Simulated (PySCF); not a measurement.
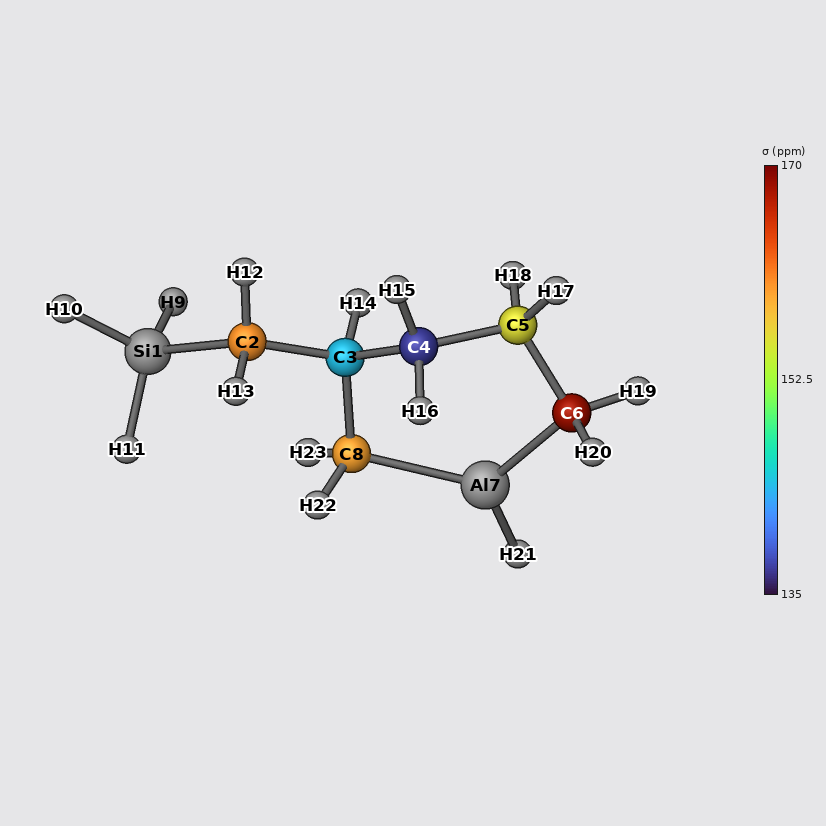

Atoms are coloured by their isotropic NMR shieldings (C only, the others grey). The geometry was computed by an optimisation with GFN2-xTB. No frequency run is at hand to confirm it as a minimum. Properties computed with GIAO PBE0/pcSseg-1 NMR shielding, non-relativistic, gas phase (PySCF 2.14.0).

List the isotropic NMR shieldings of the C atoms.

```csv
atom,σ (ppm)
C2,160.3
C3,144.2
C4,137.3
C5,155.9
C6,168.2
C8,159.4
```

The geometry is semi-empirical. Around Al, Si such bond lengths and angles can be off by a tenth of an ångström or more and by several degrees, and values that hang on the shape move with them.

Timing: the PBE0/pcSseg-1 NMR shielding run behind this (23 atoms in its input) took 87 s of wall time on one thread of Arm Neoverse N1, with a peak memory of 0.95 GiB. The host was shared, so the time is rough.
